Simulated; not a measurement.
# Calculations on BSi₂H₆F

## 1. Relaxation

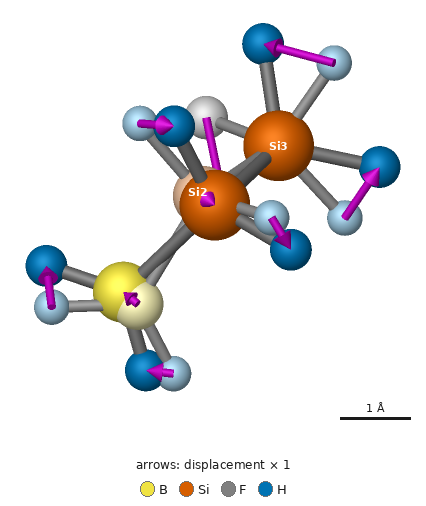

This is a relaxation of BSi2H6F. The starting structure is drawn faded, the final one solid; purple arrows show the displacements, at their true length. The two geometries are superimposed by the best rigid fit.

The picture is a ball-and-stick view, seen from a free direction.

The run was meant to prepare an end point of a later path (torsion) calculation, from a guessed geometry; whether the relaxed structure still is that end point isn't judged here.

The calculation used an electronic-structure code, RKS PBE0/def2-SVP. (no spin polarisation; force threshold 0.015 eV/Å; at most 40 steps)

What happened in the run?

Answer. The atom that moves furthest after the best rigid fit is the F atom (1.20 Å). By element the largest moves are F 1.20 Å, H 1.16 Å, Si 0.33 Å, B 0.29 Å. Some distances before and after: Si–Si 2.221 → 2.365 Å, B–Si 1.879 → 1.999 Å, F–Si 1.595 → 1.642 Å, B–H 1.242 → 1.207 Å. Bond angles that change, for instance: B–Si–Si 107.8° → 97.3°, Si–Si–F 111.5° → 105.5°, B–Si–H 110.0° → 115.7°. Among other motions, groups turn about Si–Si by about 60°, B–Si by about 30°. The energy falls by 38.8 kJ/mol in 26 accepted moves (28 points after the start). Largest force component: 2.3 eV/Å at the start, 0.0087 eV/Å at the end. The line search rejected the trial steps at points 16, 26 of the run, counted from 0. The forces were under the threshold at step 24 (counted from 0), but the run went on from there.

## 2. Relaxation

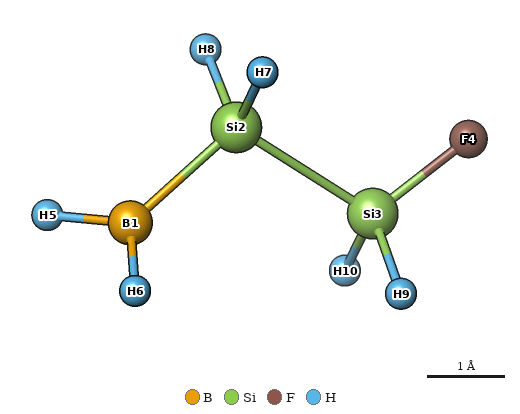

This is the input geometry for a relaxation of BSi$_{2}$H$_{6}$F. Style: ball-and-stick. Shown at a tilt.

The run was meant to prepare an end point of a later path (torsion) calculation, from a guessed geometry; whether the relaxed structure still is that end point isn't judged here.

The calculation used RKS PBE0/def2-SVP.

The input:
```yaml
crystal:
  periodic: [false, false, false]
  atoms:
    - { symbol: B, position_ang: [-1.1629, 1.3885, -0.0606] }
    - { symbol: Si, position_ang: [0.4115, 0.5138, -0.5962] }
    - { symbol: Si, position_ang: [0.5301, -1.4092, 0.5078] }
    - { symbol: F, position_ang: [1.86901, -2.20218, 0.15713] }
    - { symbol: H, position_ang: [-2.0331, 1.6743, -0.899] }
    - { symbol: H, position_ang: [-1.3818, 1.7486, 1.0559] }
    - { symbol: H, position_ang: [1.6042, 1.3609, -0.2721] }
    - { symbol: H, position_ang: [0.4222, 0.2626, -2.0468] }
    - { symbol: H, position_ang: [0.47923, -1.14599, 1.96386] }
    - { symbol: H, position_ang: [-0.68872, -2.24144, 0.19849] }
basis:
  gaussian: { orbitals: def2-SVP }
hamiltonian:
  xc: pbe0
relax:
  f_tol: 0.015
  max_steps: 40
output:
  orbitals: {}
```

Launched with:
```bash
dft run input.yaml --threads 2 --pin off --max-ram 3072MiB --backend cpu --events-out ev --progress --plain --runs-dir out
```

Predict the outcome.

Answer. The energy falls by 8.08 kcal/mol in 7 accepted moves (9 points after the start). The largest force component goes from 2.4 to 0.012 eV/Å. The line search rejected the trial steps at points 5, 8 of the run, counted from 0. The largest move after the best rigid fit is that of H6, 0.47 Å. Largest moves by element: H 0.47 Å, B 0.15 Å, Si 0.10 Å, F 0.07 Å. Near-neighbour distances that change, for instance: Si2–Si3 2.221 → 2.360 Å, B1–Si2 1.879 → 2.003 Å, Si3–F4 1.595 → 1.632 Å, B1–H5 1.242 → 1.209 Å. Among the angles between lasting bonds that change: B1–Si2–H7 110.0° → 113.9°, Si3–Si2–H7 109.8° → 106.1°, H9–Si3–H10 105.8° → 109.2°. Among other motions, groups turn about B1–Si2 by about 30°.

Final geometry:

```xyz
10

B    -1.2503    1.5126   -0.0841
Si    0.4553    0.6051   -0.6119
Si    0.4907   -1.4663    0.5178
F     1.8615   -2.2539    0.1146
H    -2.2666    1.3398   -0.7149
H    -1.3080    2.1911    0.9141
H     1.6898    1.3349   -0.1804
H     0.5553    0.2924   -2.0728
H     0.4867   -1.2792    1.9986
H    -0.6648   -2.3265    0.1275
```

The end point in the same view:

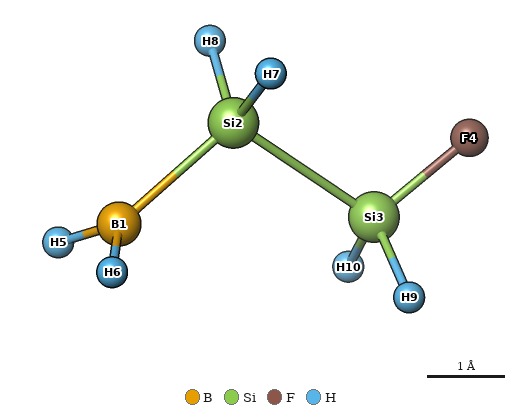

## 3. Path

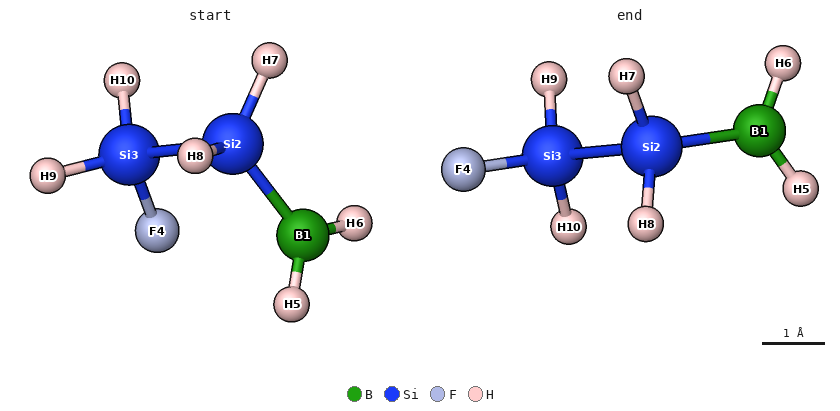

The two relaxed end points of a path for BSi₂H₆F. Style: ball-and-stick. Shown from a free direction.

The calculation used an electronic-structure code, RKS PBE0/def2-SVP.

Run with 7 movable images; climbing image; force threshold 0.05 eV/Å; iteration limit 60.

Start:
```xyz
10

B    -1.3070    1.2158   -0.2638
Si    0.6196    0.7531   -0.5288
Si    0.5686   -1.3640    0.5246
F    -0.9830   -1.5692    1.0211
H    -2.1380    0.8801   -1.0724
H    -1.6725    1.7666    0.7464
H     1.6012    1.6224    0.1913
H     1.0573    0.5725   -1.9479
H     0.8963   -2.4880   -0.3999
H     1.4406   -1.4406    1.7324
```

End:
```xyz
10

B    -1.3901    1.3507   -0.3035
Si    0.4938    0.6931   -0.4765
Si    0.5624   -1.4264    0.5585
F     2.0796   -2.0139    0.4379
H    -2.2167    1.0960   -1.1476
H    -1.7485    1.9520    0.6814
H     1.5000    1.5388    0.2412
H     0.9431    0.4887   -1.8901
H     0.2184   -1.3361    2.0081
H    -0.3589   -2.3942   -0.1063
```

What barrier does the band find between them, and by what path?

Answer. The energy climbs by 0.080 eV to image 5 and then falls by 0.027 eV, so the end point sits at +0.053 eV. The motion is a rotation about the Si2–Si3 bond by about 180°. No bond forms or breaks between the ends. Bond angles that change up to the highest image, for instance: B1–Si2–Si3 97.3° → 102.6°, Si2–Si3–F4 105.5° → 108.9°. The band is converged. At the top, the vibrational analysis gives one imaginary mode (46i cm⁻¹), as a transition state must have.

Energies of the converged images:

```csv
image,path (Å),E (eV)
0,0.00,0.000
1,0.93,0.009
2,1.86,0.023
3,2.79,0.039
4,3.72,0.064
5,4.65,0.080
6,5.37,0.075
7,6.09,0.061
8,6.82,0.053
```

The geometry at the top of the path:

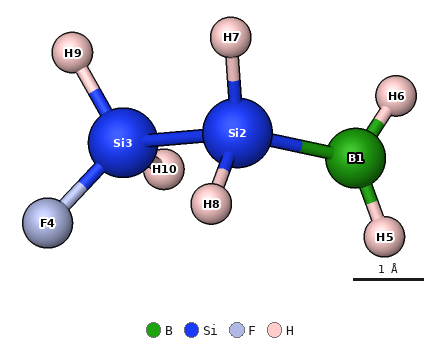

The run took 6.3 min on 2 threads of Arm Neoverse N1 (shared host), peak memory 0.2 GiB.
